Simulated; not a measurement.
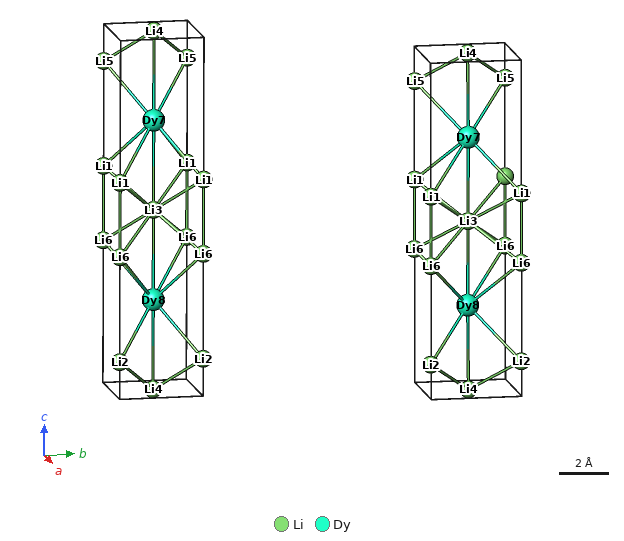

Two geometries of a crystal of Li₃Dy (a generated structure, set up in P-1) (coarse preliminary run), drawn at one scale. One is the start of a relaxation, the other its converged end. Style: ball-and-stick. Shown: the cell of the calculation, slightly off an axis.

The calculation used an electronic-structure code, DFT PBE, scalar-relativistic, plane waves, PAW; 4f electrons in the core of a trivalent norm-conserving potential. Set-up: plane-wave cutoff 630 eV; k-point mesh 6 × 4 × 2; occupations gaussian; smearing width 0.1 eV; no spin polarisation; cell and atoms relaxed; force threshold 0.04 eV/Å; at most 70 steps.

**Which geometry has the lower energy?**

The left one is the relaxed one. The energy falls by 17.7 meV per atom in 3 accepted moves (5 points after the start). Largest force component: 0.025 eV/Å at the start, 0.003 eV/Å at the end. Pressure: 0.07 GPa at the start and 0.03 GPa at the end. The line search rejected the trial step at point 3 of the run. At 1 point the geometry stayed and the basis and grid were re-selected for the new cell (energy shift of 0.5 meV per atom at most each time). The largest moves relative to the cell, 0.042 Å, are those of Li2 and Li5. Li2 goes along [3 1 0]. By element the largest moves are Li 0.042 Å, Dy 0.035 Å. The volume changes by −0.4 %, with a 3.368 → 3.411 Å (+1.3 %), b 3.802 → 3.504 Å (−7.9 %), c 14.128 → 15.080 Å (+6.7 %), α 90.4° → 90.0°, β 90.7° → 90.0°. Some distances before and after: Dy7–Dy7 3.802 → 3.504 Å, Li3–Dy7 3.535 → 3.770 Å, Li1–Li6 2.920 → 3.129 Å, Li2–Li5 2.927 → 3.128 Å. Within 0.06 Å the space group is P-1 at the start and Pmmm at the end; at a tighter tolerance small leftover displacements or strains of the cell lower it. The run took 2.5 min on 1 thread of Intel(R) Xeon(R) Processor @ 2.70GHz (shared host), peak memory 0.58 GiB.

Limits of the set-up: the k-point mesh is coarse for a cell with partly filled bands.
